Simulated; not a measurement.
## 1,4-phenylene with isocyanide ends, between Au (111) faces with adatoms

Where do the molecule's levels lie against the Fermi level, and what passes?

Calculated with an electronic-structure code; DFT PBE, plane waves, PAW; relaxation of a junction, electrodes held but for their tips, in the first sound run; inputs show where later runs differ.

## Step 1: Set-up

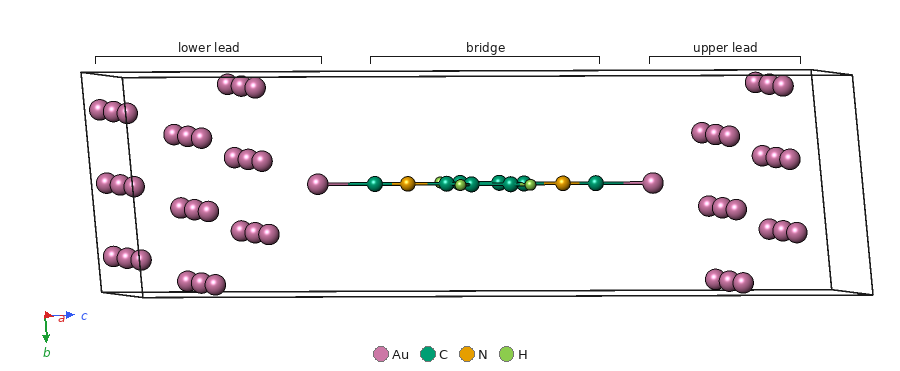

The starting structure, seen from the side, with the c axis across the page (gold pink, carbon teal, nitrogen orange, hydrogen green).

The cell holds 61 atoms: 47 Au, 8 C, 2 N and 4 H. Cell: a = 8.825 Å, b = 8.825 Å, c = 26.021 Å, α = 90.0°, β = 90.0°, γ = 60.0°. Electrodes: Au (111) 3x3 face with an adatom; the apex atoms were set 11.946 Å apart; the free molecule is [C-]#[N+]c1ccc([N+]#[C-])cc1. Regions: lower lead, 28 atoms (28 Au); bridge, 14 atoms (8 C, 2 N and 4 H); upper lead, 19 atoms (19 Au). The structure is stacked along c, and the current runs across the ab planes.

## Step 2: Relaxation of the scattering region

The bridge and the electrodes' tips relax, while 45 atoms stay at the lead's spacing, so that the ends still repeat as a lead.

Input file input.yaml:

```yaml
crystal:
  lattice:
    - [8.8246926292, 0.0, 0.0]
    - [4.4123463146, 7.6424079975, 0.0]
    - [0.0, 0.0, 26.0205370811]
  atoms:
    - { symbol: Au, position: [0.833333333, 0.833333333, 0.0] }
    - { symbol: Au, position: [0.833333333, 0.166666667, 0.0] }
    - { symbol: Au, position: [0.833333333, 0.5, 0.0] }
    - { symbol: Au, position: [0.166666667, 0.833333333, 0.0] }
    - { symbol: Au, position: [0.166666667, 0.166666667, 0.0] }
    - { symbol: Au, position: [0.166666667, 0.5, 0.0] }
    - { symbol: Au, position: [0.5, 0.833333333, 0.0] }
    - { symbol: Au, position: [0.5, 0.166666667, 0.0] }
    - { symbol: Au, position: [0.5, 0.5, 0.0] }
    - { symbol: Au, position: [0.944444444, 0.944444444, 0.092303134] }
    - { symbol: Au, position: [0.944444444, 0.277777778, 0.092303134] }
    - { symbol: Au, position: [0.944444444, 0.611111111, 0.092303134] }
    - { symbol: Au, position: [0.277777778, 0.944444444, 0.092303134] }
    - { symbol: Au, position: [0.277777778, 0.277777778, 0.092303134] }
    - { symbol: Au, position: [0.277777778, 0.611111111, 0.092303134] }
    - { symbol: Au, position: [0.611111111, 0.944444444, 0.092303134] }
    - { symbol: Au, position: [0.611111111, 0.277777778, 0.092303134] }
    - { symbol: Au, position: [0.611111111, 0.611111111, 0.092303134] }
    - { symbol: Au, position: [0.055555556, 0.055555556, 0.184606268] }
    - { symbol: Au, position: [0.055555556, 0.388888889, 0.184606268] }
    - { symbol: Au, position: [0.055555556, 0.722222222, 0.184606268] }
    - { symbol: Au, position: [0.388888889, 0.055555556, 0.184606268] }
    - { symbol: Au, position: [0.388888889, 0.388888889, 0.184606268] }
    - { symbol: Au, position: [0.388888889, 0.722222222, 0.184606268] }
    - { symbol: Au, position: [0.722222222, 0.055555556, 0.184606268] }
    - { symbol: Au, position: [0.722222222, 0.388888889, 0.184606268] }
    - { symbol: Au, position: [0.722222222, 0.722222222, 0.184606268] }
    - { symbol: Au, position: [0.5, 0.5, 0.270448182] }
    - { symbol: C, position: [0.50000236, 0.500001337, 0.348663324] }
    - { symbol: "N", position: [0.500003719, 0.500002107, 0.393696318] }
    - { symbol: C, position: [0.500003931, 0.500002268, 0.447049299] }
    - { symbol: C, position: [0.361791683, 0.500003556, 0.473192855] }
    - { symbol: C, position: [0.361796038, 0.499995516, 0.526807322] }
    - { symbol: C, position: [0.500007463, 0.499996512, 0.552950709] }
    - { symbol: C, position: [0.638217145, 0.500000265, 0.526807143] }
    - { symbol: C, position: [0.638217481, 0.499998803, 0.473192675] }
    - { symbol: "N", position: [0.500007095, 0.499996889, 0.60630369] }
    - { symbol: C, position: [0.500004503, 0.499998026, 0.651336676] }
    - { symbol: H, position: [0.255458394, 0.500010089, 0.452098198] }
    - { symbol: H, position: [0.255469108, 0.499989763, 0.547902115] }
    - { symbol: H, position: [0.74454502, 0.500004444, 0.547901798] }
    - { symbol: H, position: [0.744548711, 0.49999541, 0.452097779] }
    - { symbol: Au, position: [0.5, 0.5, 0.729551818] }
    - { symbol: Au, position: [0.277777778, 0.277777778, 0.815393732] }
    - { symbol: Au, position: [0.277777778, 0.611111111, 0.815393732] }
    - { symbol: Au, position: [0.277777778, 0.944444444, 0.815393732] }
    - { symbol: Au, position: [0.611111111, 0.277777778, 0.815393732] }
    - { symbol: Au, position: [0.611111111, 0.611111111, 0.815393732] }
    - { symbol: Au, position: [0.611111111, 0.944444444, 0.815393732] }
    - { symbol: Au, position: [0.944444444, 0.277777778, 0.815393732] }
    - { symbol: Au, position: [0.944444444, 0.611111111, 0.815393732] }
    - { symbol: Au, position: [0.944444444, 0.944444444, 0.815393732] }
    - { symbol: Au, position: [0.388888889, 0.388888889, 0.907696866] }
    - { symbol: Au, position: [0.388888889, 0.722222222, 0.907696866] }
    - { symbol: Au, position: [0.388888889, 0.055555556, 0.907696866] }
    - { symbol: Au, position: [0.722222222, 0.388888889, 0.907696866] }
    - { symbol: Au, position: [0.722222222, 0.722222222, 0.907696866] }
    - { symbol: Au, position: [0.722222222, 0.055555556, 0.907696866] }
    - { symbol: Au, position: [0.055555556, 0.388888889, 0.907696866] }
    - { symbol: Au, position: [0.055555556, 0.722222222, 0.907696866] }
    - { symbol: Au, position: [0.055555556, 0.055555556, 0.907696866] }
kpoints:
  mp_grid: { grid: [2, 2, 1] }
scf:
  occupations: { method: fermi_dirac, width: 0.1 }
hamiltonian:
  xc: pbe
relax:
  constraints:
    - { sites: [0, 1, 2, 3, 4, 5, 6, 7, 8, 9, 10, 11, 12, 13, 14, 15, 16, 17, 18, 19, 20, 21, 22, 23, 24, 25, 26, 43, 44, 45, 46, 47, 48, 49, 50, 51, 52, 53, 54, 55, 56, 57, 58, 59, 60] }
  f_tol: 0.05
  max_steps: 35
```

The run is started by

```sh
dft run input.yaml --threads 4 --pin off --max-ram 16384MiB --backend cpu --events-out ev --progress --plain --runs-dir out
```

Numbers of over 12 decimals in the logs are rounded to 6 here.

What it wrote:

```text
Warning: the atoms were moved onto the symmetric positions of the space group found under crystal.symmetry.tolerance 1.0e-5 (fractional; no operation is sought that the atoms, as they stand in a round, miss by more than twice it, and no atom is moved by as much as it), and the run uses the moved positions. Before a round's move an operation carried an atom to 1.31e-5 Å from where it should land, the largest such dist [...]
Warning: at least one further symmetry operation maps every atom of the structure, as the run holds it, onto an atom to within 2.14e-5 (fractional), and is not used: no operation is sought that the atoms, as the run holds them, miss by more than 2.00e-5, twice crystal.symmetry.tolerance (1.0e-5). The run uses 2 unitary operations. The run imposes no operation that its atoms and lattice do not hold. Figures that only  [...]
Engine: dft, aarch64-unknown-linux-gnu
Pseudopotentials: kind: paw
Pseudopotential: Au, paw, valence charge 19, recommended cutoff 420 eV (normal), Au.paw
Pseudopotential: C, paw, valence charge 4, recommended cutoff 420 eV (normal), C.paw
Pseudopotential: N, paw, valence charge 5, recommended cutoff 420 eV (normal), N.paw
Pseudopotential: H, paw, valence charge 1, recommended cutoff 420 eV (normal), H.paw
Functional definition: PBE
  parameter kappa = 0.804
  parameter beta = 0.066725
  exchange = pbe_x(kappa = kappa, mu = beta*pi^2/3)
  correlation = pbe_c(beta = beta)
Crystal: 61 atoms, lattice volume = 1754.874 Å³
Basis set: ecut = 420 eV, 34329 PW (Γ), exchange–correlation on 120×120×360 points (8 copies of the dense FFT grid, shifted against one another)
Bands: 564, of which v1, the nominal top of the filled ones, is band 470 counted from 1 (469 counted from 0)
Symmetry: 2 space group operations
Space group: C2 (ITA 5), of the structure as read, at distance tolerance 1.2e-4 Å
k-points: 3 of 4
Non-local potential: Au, projectors of the file, l = 0: 3, l = 1: 2, l = 2: 2, l = 3: 1
Non-local potential: C, projectors of the file, l = 0: 2, l = 1: 2, l = 2: 1
Non-local potential: N, projectors of the file, l = 0: 2, l = 1: 2, l = 2: 1
Non-local potential: H, projectors of the file, l = 0: 2, l = 1: 1
PAW form: soft (Blöchl's): semilocal exchange-correlation on the pseudo side does not see the compensation charge
PAW one-centre angular grid: Au, 590 points (default); XC on 64 Gauss nodes
PAW one-centre angular grid: C, 110 points (default); XC on 64 Gauss nodes
PAW one-centre angular grid: N, 110 points (default); XC on 64 Gauss nodes
PAW one-centre angular grid: H, 110 points (default); XC on 64 Gauss nodes
Initial density: superposition of atomic densities (neutral atoms: chi_scale 0, normalization atom), corrected by the library's trained network
Initial wavefunctions: pseudopotential atomic-orbital guess
Functional: x = pbe(κ = 0.804, μ = 0.219515), c = pbe(β = 0.066725)
SCF iter   1: F=—  HF=-620846.992671 eV  |F-HF|=—  |Δ(HF+E_count)|=         —  Δρ=3.80e-3  dr2=2.15e0  ethr=1.77e-3  ⟨swp⟩=6.3  Hψ=6265  notcnv=0  defer=97
preconditioner: auto → LDOS  [metal: Δε(μ)=0.052 eV  Ē_g=8.879 eV  σ=0.100 eV  W_gap=0.13  n_scr=434 (ndim 8)  ℏωp=21.0 eV  f_vac=0.422  D(μ)=35.45/eV (n_scr^D=224)  β→1.0]
SCF iter   2: F=—  HF=-620847.063333 eV  |F-HF|=—  |Δ(HF+E_count)|=   7.07e-2  Δρ=7.62e-3  dr2=1.18e1  ethr=2.28e-4  ⟨swp⟩=2.3  Hψ=2873  notcnv=0  defer=190  recentre
SCF iter   3: F=—  HF=-620846.770391 eV  |F-HF|=—  |Δ(HF+E_count)|=   2.93e-1  Δρ=2.13e-3  dr2=8.03e-1  ethr=2.28e-4  ⟨swp⟩=2.0  Hψ=2860  notcnv=0  defer=176
SCF iter   4: F=—  HF=-620846.611690 eV  |F-HF|=—  |Δ(HF+E_count)|=   1.59e-1  Δρ=1.35e-3  dr2=1.57e-1  ethr=8.55e-5  ⟨swp⟩=2.0  Hψ=2862  notcnv=0  defer=185
SCF iter   5: F=—  HF=-620846.582536 eV  |F-HF|=—  |Δ(HF+E_count)|=   2.92e-2  Δρ=5.83e-4  dr2=2.97e-2  ethr=1.67e-5  ⟨swp⟩=2.0  Hψ=2388  notcnv=0  defer=185
SCF iter   6: F=—  HF=-620846.579673 eV  |F-HF|=—  |Δ(HF+E_count)|=   2.86e-3  Δρ=1.49e-4  dr2=6.51e-4  ethr=3.16e-6  ⟨swp⟩=2.0  Hψ=2622  notcnv=0  defer=180
SCF iter   7: F=—  HF=-620846.579694 eV  |F-HF|=—  |Δ(HF+E_count)|=   2.11e-5  Δρ=5.93e-5  dr2=5.17e-4  ethr=6.93e-8  ⟨swp⟩=2.0  Hψ=2364  notcnv=0  defer=180
SCF iter   8: F=—  HF=-620846.579667 eV  |F-HF|=—  |Δ(HF+E_count)|=   2.73e-5  Δρ=3.12e-5  dr2=1.11e-4  ethr=5.50e-8  ⟨swp⟩=2.0  Hψ=1814  notcnv=0  defer=180
SCF iter   9: F=-620846.579652 eV  HF=-620846.579658 eV  |F-HF|=6.33e-6  |Δ(HF+E_count)|=   8.73e-6  Δρ=9.00e-6  dr2=7.03e-6  ethr=6.66e-9  ⟨swp⟩=2.0  Hψ=4558  notcnv=0
SCF 1 converged in 9 iterations: F = -620846.579652 eV  dr2 = 7.03e-6
  greatest PAW one-centre occupation: 1.000 electrons in one spin orbital (limit 2), on the Au atom at site 46 (counted from 0), in its partial waves of l = 0
relax step   1: F+E_penalty+E_count = -620846.57965203 eV  Δ(F+E_penalty+E_count) = +0.000e0 eV  max|allowed force component| = 1.671e0 eV/Å  Δτ_max = 0.0000 Å  (9 SCF iters, dr2 threshold 6.25e-5 eV, accepted)
Initial density: handed on by an earlier stage of this run
Initial wavefunctions: those handed on with the density
iter 1 solved again at ethr=4.25e-6 eV; its pass at ethr=3.10e-3 eV (dr2=3.99e-2 eV) is discarded
SCF iter   1: F=—  HF=-620846.654086 eV  |F-HF|=—  |Δ(HF+E_count)|=         —  Δρ=1.39e-3  dr2=4.01e-2  ethr=4.25e-6  ⟨swp⟩=2.0  Hψ=4869  notcnv=0  defer=185
preconditioner: auto → LDOS  [metal: Δε(μ)=0.026 eV  Ē_g=8.717 eV  σ=0.100 eV  W_gap=0.07  n_scr=434 (ndim 8)  ℏωp=21.0 eV  f_vac=0.421  D(μ)=33.58/eV (n_scr^D=188)  β→1.0]
SCF iter   2: F=—  HF=-620846.650145 eV  |F-HF|=—  |Δ(HF+E_count)|=   3.94e-3  Δρ=8.90e-4  dr2=1.51e-2  ethr=4.25e-6  ⟨swp⟩=3.0  Hψ=3128  notcnv=0  defer=185
SCF iter   3: F=—  HF=-620846.646399 eV  |F-HF|=—  |Δ(HF+E_count)|=   3.75e-3  Δρ=2.21e-4  dr2=9.87e-4  ethr=1.61e-6  ⟨swp⟩=3.0  Hψ=3179  notcnv=0  defer=185
SCF iter   4: F=—  HF=-620846.646223 eV  |F-HF|=—  |Δ(HF+E_count)|=   1.76e-4  Δρ=3.66e-5  dr2=4.35e-5  ethr=1.05e-7  ⟨swp⟩=2.0  Hψ=2917  notcnv=0  defer=185
SCF iter   5: F=-620846.646224 eV  HF=-620846.646228 eV  |F-HF|=4.01e-6  |Δ(HF+E_count)|=   4.91e-6  Δρ=1.39e-5  dr2=6.52e-6  ethr=4.64e-9  ⟨swp⟩=4.0  Hψ=5138  notcnv=0
SCF 2 converged in 5 iterations: F = -620846.646224 eV  dr2 = 6.52e-6
relax step   2: F+E_penalty+E_count = -620846.64622434 eV  Δ(F+E_penalty+E_count) = -6.657e-2 eV  max|allowed force component| = 6.566e-1 eV/Å  Δτ_max = 0.0211 Å  (5 SCF iters, dr2 threshold 1.00e-4 eV, accepted)
SCF iter   1: F=—  HF=-620846.667905 eV  |F-HF|=—  |Δ(HF+E_count)|=         —  Δρ=1.11e-3  dr2=3.22e-2  ethr=3.74e-5  ⟨swp⟩=3.7  Hψ=2935  notcnv=0  defer=189
[...]
--- Per-component energies (eV) ---
  E_band       = -20999.345853
  E_kinetic    = 29403.344624
  E_local      = -1178058.998642  (includes V_loc(G=0)·N_el)
  E_nonlocal   = 3814.280979
  E_hartree    = 577244.853293
  E_xc         = -11213.939357
  E_vxc        = -13550.507747  (∫ρ·V_xc dr)
  E_paw        = -457270.954233  (= ΣΔE_a)
  E_vpaw       = -17097.417796  (= ΣTr[D̂ρ^β])
  E_aug_tail   = 0.060527  (compensation charges beyond the density's cutoff)
  E_ewald      = 415235.727547
  E_smearing   = -1.039551  (= −TS)
  E_closure    = -0.000000  (closes the sum)
  Σ components = -620846.664812   (vs F -620846.664812, Δ=0.00e0)
--- Forces (eV/Å), atoms counted from 1 ---
  atom   1  Au     0.00000002     0.00383398    -0.00791307
  atom   2  Au     0.00921300    -0.01457823    -0.00006844
  atom   3  Au     0.00812762     0.00000000     0.00000000
  atom   4  Au    -0.00921307     0.01457846     0.00006843
  atom   5  Au     0.00000002    -0.00383398     0.00791307
  atom   6  Au    -0.00812803     0.00000000     0.00000000
  atom   7  Au     0.00921300     0.01457823     0.00006844
  atom   8  Au    -0.00921307    -0.01457846    -0.00006843
  atom   9  Au     0.00000040     0.00000000     0.00000000
  atom  10  Au    -0.01612334    -0.01090836    -0.22961596
  atom  11  Au    -0.07700197     0.04440460    -0.17820415
  atom  12  Au     0.00000001     0.02014546    -0.22951989
  atom  13  Au     0.00000005    -0.09116988    -0.17392291
  atom  14  Au     0.07700223     0.04440470    -0.17820383
  atom  15  Au    -0.01336079     0.00882818    -0.35930001
  atom  16  Au     0.01612327    -0.01090833    -0.22961583
  atom  17  Au    -0.00000013    -0.01428985    -0.35920867
  atom  18  Au     0.01336079     0.00882831    -0.35929923
  atom  19  Au     0.00437199     0.00367150     0.13414118
  atom  20  Au    -0.00000022    -0.00387564     0.14463752
  atom  21  Au    -0.05712776     0.03217093     0.17507723
  atom  22  Au    -0.00437194     0.00367120     0.13414111
  atom  23  Au    -0.04294249    -0.03276294     0.37531608
  atom  24  Au    -0.00000083     0.06315840     0.37515492
  atom  25  Au    -0.00000003    -0.06319841     0.17018759
  atom  26  Au     0.04294426    -0.03276486     0.37531235
  atom  27  Au     0.05712798     0.03217108     0.17507662
  atom  28  Au     0.00000232     0.00171579     0.00123938
  atom  29  C      0.00000567    -0.00249225     0.00396073
  atom  30  N     -0.00001459     0.00049619    -0.00095179
  atom  31  C      0.00000717    -0.00079955    -0.00713454
  atom  32  C      0.00190072     0.00073903    -0.00104743
  atom  33  C      0.00190072    -0.00073903     0.00104743
  atom  34  C      0.00000717     0.00079955     0.00713454
  atom  35  C     -0.00190187    -0.00076184     0.00104368
  atom  36  C     -0.00190187     0.00076184    -0.00104368
  atom  37  N     -0.00001459    -0.00049619     0.00095179
  atom  38  C      0.00000567     0.00249225    -0.00396073
  atom  39  H     -0.00102865     0.00006512     0.00067264
  atom  40  H     -0.00102865    -0.00006512    -0.00067264
[...]
atom  50  Au     0.05712798    -0.03217108    -0.17507662
  atom  51  Au    -0.00000022     0.00387564    -0.14463752
  atom  52  Au    -0.00437194    -0.00367120    -0.13414111
  atom  53  Au    -0.01336079    -0.00882818     0.35930001
  atom  54  Au    -0.00000013     0.01428985     0.35920867
  atom  55  Au    -0.01612334     0.01090836     0.22961596
  atom  56  Au     0.01336079    -0.00882831     0.35929923
  atom  57  Au    -0.07700197    -0.04440460     0.17820415
  atom  58  Au     0.00000005     0.09116988     0.17392291
  atom  59  Au     0.00000001    -0.02014546     0.22951989
  atom  60  Au     0.07700223    -0.04440470     0.17820383
  atom  61  Au     0.01612327     0.01090833     0.22961583
  max |Σ_I F_I| component: 9.73e-7 eV/Å
--- Relaxed structure (5 steps of the walk, 5 accepted, 0 SCFs on fresh bases) ---
  F+E_penalty+E_count = -620846.66481208 eV   max|allowed force component| = 7.135e-3 eV/Å
  atoms:
    - { symbol: Au, position: [0.833333, 0.833333, -4.902726684164433e-17] }
    - { symbol: Au, position: [0.833333, 0.166667, -4.902726684164433e-17] }
    - { symbol: Au, position: [0.833333, 0.5, -4.902726684164433e-17] }
    - { symbol: Au, position: [0.166666667, 0.833333, -4.902726684164433e-17] }
    - { symbol: Au, position: [0.166667, 0.166667, -4.902726684164433e-17] }
    - { symbol: Au, position: [0.166667, 0.5, -4.902726684164433e-17] }
    - { symbol: Au, position: [0.500000, 0.833333, -4.902726684164433e-17] }
    - { symbol: Au, position: [0.5, 0.166667, -4.902726684164433e-17] }
    - { symbol: Au, position: [0.5, 0.5, -4.902726684164433e-17] }
    - { symbol: Au, position: [0.9444444445, 0.944444, 0.092303] }
    - { symbol: Au, position: [0.944444444, 0.277778, 0.092303] }
    - { symbol: Au, position: [0.9444444445, 0.611111, 0.092303] }
    - { symbol: Au, position: [0.277778, 0.944444, 0.092303] }
    - { symbol: Au, position: [0.277778, 0.277778, 0.092303] }
    - { symbol: Au, position: [0.277777778, 0.611111, 0.092303] }
    - { symbol: Au, position: [0.611111, 0.944444, 0.092303] }
    - { symbol: Au, position: [0.611111111, 0.277778, 0.092303] }
    - { symbol: Au, position: [0.611111111, 0.611111, 0.092303] }
    - { symbol: Au, position: [0.055556, 0.055556, 0.184606268] }
    - { symbol: Au, position: [0.055556, 0.388889, 0.184606268] }
    - { symbol: Au, position: [0.055556, 0.722222, 0.184606268] }
    - { symbol: Au, position: [0.388889, 0.055556, 0.184606268] }
    - { symbol: Au, position: [0.388889, 0.388889, 0.184606268] }
    - { symbol: Au, position: [0.388889, 0.722222, 0.184606268] }
    - { symbol: Au, position: [0.722222, 0.055556, 0.184606268] }
    - { symbol: Au, position: [0.722222, 0.388889, 0.184606268] }
    - { symbol: Au, position: [0.722222, 0.722222, 0.184606268] }
    - { symbol: Au, position: [0.498665, 0.502669, 0.271492] }
    - { symbol: C, position: [0.499372, 0.501259, 0.347446] }
    - { symbol: N, position: [0.499600, 0.500805, 0.392991] }
    - { symbol: C, position: [0.499806, 0.500393, 0.445925] }
    - { symbol: C, position: [0.362028, 0.500185, 0.473315] }
    - { symbol: C, position: [0.362213, 0.499815, 0.526685] }
    - { symbol: C, position: [0.500199, 0.499607, 0.554075] }
    - { symbol: C, position: [0.637976, 0.499815, 0.526685] }
    - { symbol: C, position: [0.637792, 0.500185, 0.473315] }
    - { symbol: N, position: [0.500405, 0.499195, 0.607009] }
    - { symbol: C, position: [0.500630, 0.498741, 0.652554] }
    - { symbol: H, position: [0.255471, 0.500333, 0.452177] }
    - { symbol: H, position: [0.255804, 0.499667, 0.547823] }
    - { symbol: H, position: [0.744533, 0.499667, 0.547823] }
    - { symbol: H, position: [0.744200, 0.500333, 0.452177] }
    - { symbol: Au, position: [0.501335, 0.497331, 0.728508] }
    - { symbol: Au, position: [0.277778, 0.277778, 0.815394] }
    - { symbol: Au, position: [0.277777778, 0.611111, 0.815394] }
    - { symbol: Au, position: [0.277778, 0.944444, 0.815394] }
    - { symbol: Au, position: [0.611111111, 0.277778, 0.815394] }
    - { symbol: Au, position: [0.611111111, 0.611111, 0.815394] }
    - { symbol: Au, position: [0.611111, 0.944444, 0.815394] }
    - { symbol: Au, position: [0.944444444, 0.277778, 0.815394] }
    - { symbol: Au, position: [0.9444444445, 0.611111, 0.815394] }
    - { symbol: Au, position: [0.9444444445, 0.944444, 0.815394] }
    - { symbol: Au, position: [0.388889, 0.388889, 0.907696866] }
    - { symbol: Au, position: [0.388889, 0.722222, 0.907696866] }
    - { symbol: Au, position: [0.388889, 0.055556, 0.907696866] }
    - { symbol: Au, position: [0.722222, 0.388889, 0.907696866] }
    - { symbol: Au, position: [0.722222, 0.722222, 0.907696866] }
    - { symbol: Au, position: [0.722222, 0.055556, 0.907696866] }
    - { symbol: Au, position: [0.055556, 0.388889, 0.907696866] }
    - { symbol: Au, position: [0.055556, 0.722222, 0.907696866] }
    - { symbol: Au, position: [0.055556, 0.055556, 0.907696866] }
[key lines of the parts left out:]
SCF converged after 4 iterations
Free energy (F): -620846.664812 eV
Fermi energy:    7.775179 eV
```

Wall time 6.2 min (4 threads of Arm Neoverse V1, shared host); peak memory 10 GiB.

This run has no spin polarisation although its electron count is odd.

(Part 1 of 3 ends here.)

[Logs are printed without paths, hosts, clocks, repeated set-up lines and the standing remarks that a program may print on its own settings, such as how far it seeks lower states.]

[Hosts, paths, dates, database ids (printed as entryN), source tags and the programs' standing remarks are cut or masked in the printed files.]
